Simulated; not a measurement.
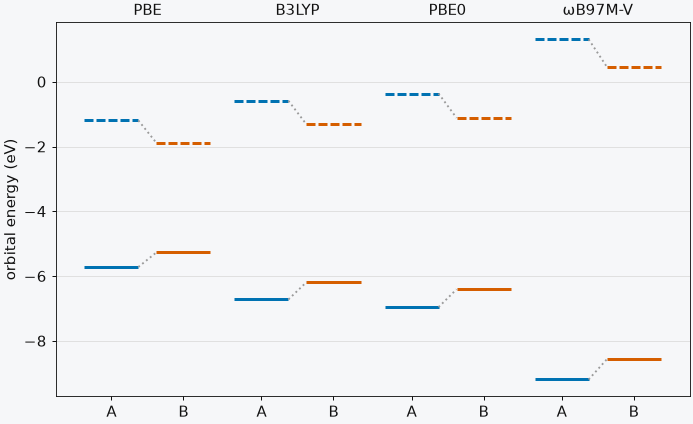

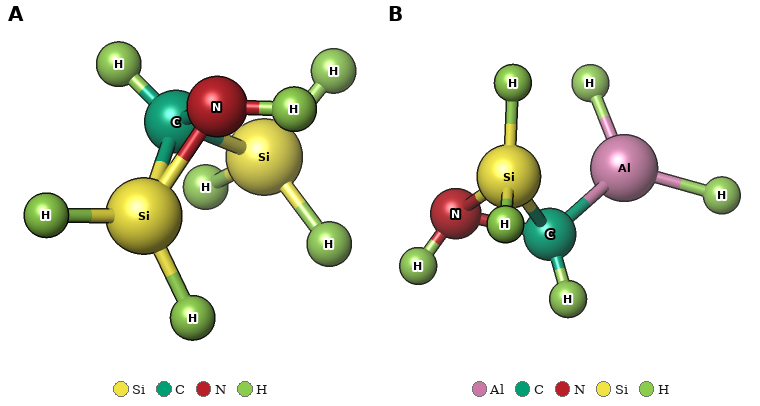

One change: A, CH₇NSi₂ (SMILES [SiH3][C@@H]1N[SiH2]1), becomes B, CH₆AlNSi (SMILES [AlH2][C@@H]1N[SiH2]1). SiH₃ on C is replaced by AlH₂. HOMO (solid) and LUMO (dashed) computed in def2-TZVPP at PBE0-D4/def2-TZVP geometries, both minima by their frequencies, gas phase. Empty levels above zero depend strongly on the basis.

### What does the change do to HOMO and LUMO?

PBE: the HOMO rises by 0.45 eV, the LUMO falls by 0.69 eV, and the separation goes from 4.53 to 3.38 eV. B3LYP: the HOMO rises by 0.53 eV, the LUMO falls by 0.73 eV, and the separation goes from 6.13 to 4.87 eV. PBE0: the HOMO rises by 0.55 eV, the LUMO falls by 0.75 eV, and the separation goes from 6.59 to 5.29 eV. ωB97M-V: the HOMO rises by 0.62 eV, the LUMO falls by 0.84 eV, and the separation goes from 10.50 to 9.04 eV.

### Do the functionals agree on the effect?

They agree on the direction for both levels; the HOMO shift lies between 0.45 and 0.62 eV and the LUMO shift between −0.84 and −0.69 eV, while the separations themselves differ by up to 6.0 eV between functionals.
